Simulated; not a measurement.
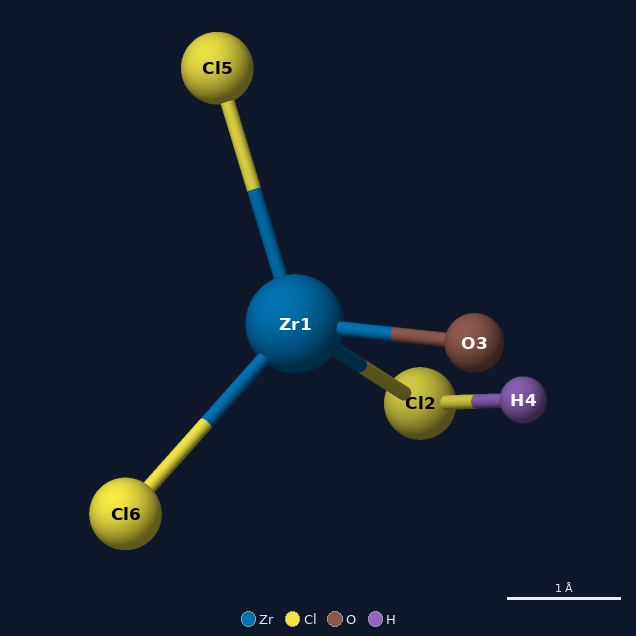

(Drawn from a calculation with the program.)

Orthographic view with a scale bar. Charge 0, singlet. Geometry: start.

Write Cartesian coordinates in Å in the frame of the picture: x to the right, y up, z towards the viewer, origin at the mean of the atomic positions.

```xyz
6
Cl3HOZr
Zr  -0.42   0.16   0.37
Cl   0.69  -0.55  -1.82
O    1.17  -0.01   1.06
H    1.61  -0.51  -0.91
Cl  -1.12   2.44   0.21
Cl  -1.93  -1.53   1.10
```

Cost: the PBE0-D4/def2-SVP run behind this (6 atoms in its input) took 23 s of wall time on 8 threads of Arm Neoverse V2. The host was shared, and the program was a development build.
